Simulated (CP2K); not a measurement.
Consider fluoroform at its PBE geometry (Å).

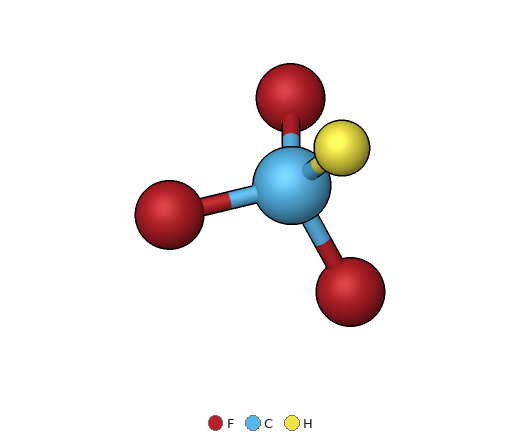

The molecule (fluorine red, carbon blue, hydrogen yellow).

```xyz
5

F     1.0902   -0.6888   -0.3608
C    -0.0003    0.0041    0.0661
F    -1.1207   -0.6405   -0.3595
F     0.0291    1.2369   -0.5071
H     0.0016    0.0883    1.1614
```

Method: CP2K XAS_TDP, all-electron GAPW, PBEh(45%), aug-cc-pVTZ, TDA, no relativity.

Question: Predict the bright core excitations at the C K edge.

Leading lines: C2 289.75 eV. The leading line of an atom is its first one with 35 % of the strongest within 2.5 eV of its lowest line over the strength cut. 

The first six lines of each atom with a strength over 0.0015:

| atom | energy (eV) | states | strength, one atom |
| --- | --- | --- | --- |
| C2 (bonded to 3 F and H) | 289.75 | 1 | 0.0828 |
|  | 289.78 | 1 | 0.0828 |
|  | 290.16 | 1 | 0.0439 |
|  | 291.82 | 1 | 0.0051 |
|  | 292.57 | 1 | 0.0272 |
|  | 292.70 | 2 | 0.0218 |

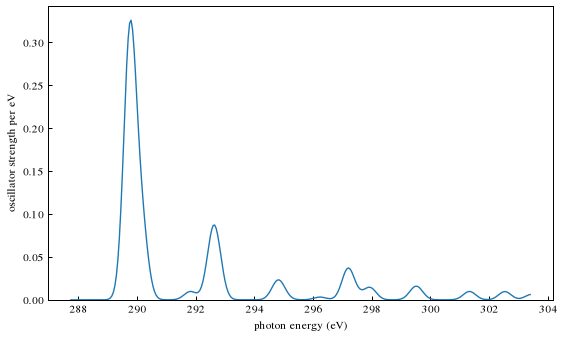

All atoms added, broadened by 0.5 eV.

Lines are vertical, at one geometry, with no vibrational structure. Without a correction of the core level, line positions, and the gaps between valence and Rydberg lines, follow the share of exact exchange. At this level such K lines come out 3 to 6 eV under measured ones. These values hold no scalar relativity, about 0.1 eV for C 1s. Rydberg lines, and the discretised continuum above threshold, depend on the basis and the box.

The run (CP2K, core-level spectrum, PBEh(45%), all-electron, CHF3, 5 atoms, basis aug-cc-pVTZ) took 42 s on 2 threads of Arm Neoverse V2, shared host.

[Banner, clock and machine lines of the logs are left out without a mark of their own.]

[Logs are printed without paths, hosts, clocks, repeated set-up lines and the standing remarks that a program may print on its own settings, such as how far it seeks lower states.]

[Hosts, paths, dates, database ids (printed as entryN), source tags and the programs' standing remarks are cut or masked in the printed files.]
